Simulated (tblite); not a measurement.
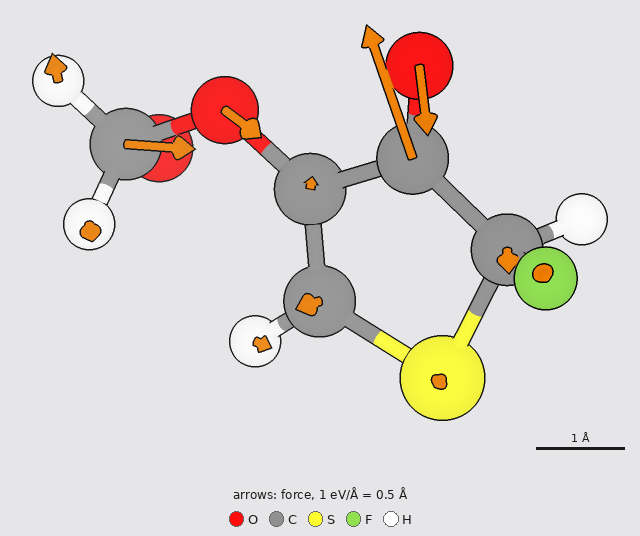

Starting geometry of C5H4FO3S (multiplicity 2) with the computed forces as orange arrows. Style: ball-and-stick. Shown at a tilt.

All numbers below come from GFN2-xTB geometry optimisation, gas phase (tblite 0.8.0). 

### Is this structure relaxed? If not, where do the atoms go?

It isn't relaxed: the largest force vector, on a C atom, is 3.40 eV/Å. The final displacements have little in common with the starting forces (cosine between the two patterns 0.15). Over 100 geometry steps the energy falls by 15.2 kcal/mol. The largest move after the best rigid fit is that of an O atom, 1.27 Å. Largest moves by element: O 1.27 Å, H 1.08 Å, S 0.50 Å, C 0.30 Å, F 0.26 Å. Among the contacts that change: C–O 1.317 → 1.266 Å, C–C 1.504 → 1.547 Å, C–O 1.229 → 1.199 Å, C–O 1.354 → 1.325 Å. Bond angles that change, for instance: O–C–O 109.4° → 119.3°, C–C–O 122.8° → 127.9°, O–C–H 119.4° → 114.7°. Among other motions, torsion angles change about C–O by about 70°.

The GFN2-xTB geometry optimisation behind this (14 atoms in its input) needed 0.63 s (wall time) on one thread of Arm Neoverse V2, with a peak memory of 0.18 GiB. The host was shared with other jobs.
